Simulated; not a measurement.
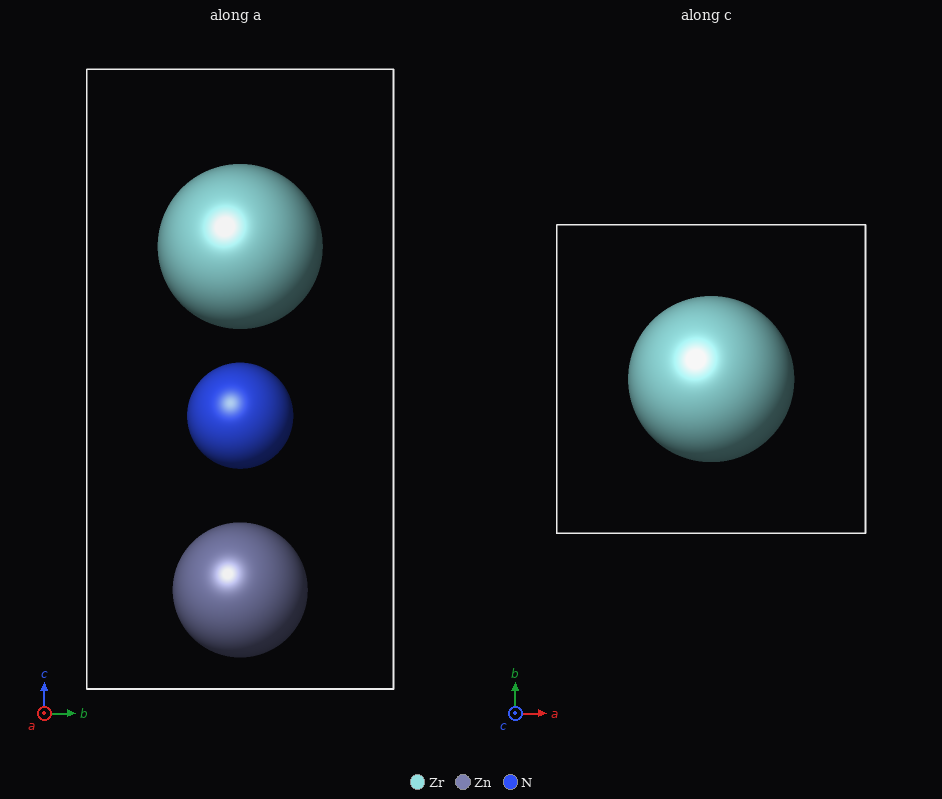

Crystal structure, spheres-only style, seen along the a axis and along the c axis. The outline marks the conventional unit cell.

ZrZnN, space group P4mm (No. 99), a = 3.25 Å, b = 3.25 Å, c = 6.57 Å, α = 90.00°, β = 90.00°, γ = 90.00°.

Level of theory and settings: unnamed code, DFT PBE, scalar-relativistic, plane waves, PAW, an energy cutoff of 420 eV, k-grid 14×14×8, Gaussian smearing of 0.1 eV, no spin polarisation.

**What is the band gap, if any?**

A metal: bands cross the Fermi level.

**Under what pressure is the structure?**

The computed pressure is 0.0 GPa, close to zero.

It goes back to a random cell made by a generator, so it need not be a real form of the compound. Earlier steps of the study, as a rule a relaxation of our own, may have changed the cell and positions, so they can lie some per cent off the listed ones. It was run through an electronic-structure code as a DFT input.

Cost: the PBE single point behind this (3 atoms in its input) needed 1.8 min (wall time) on one thread of Arm Neoverse V1, with a peak memory of 0.54 GiB. The host was shared, and the program was a development build.
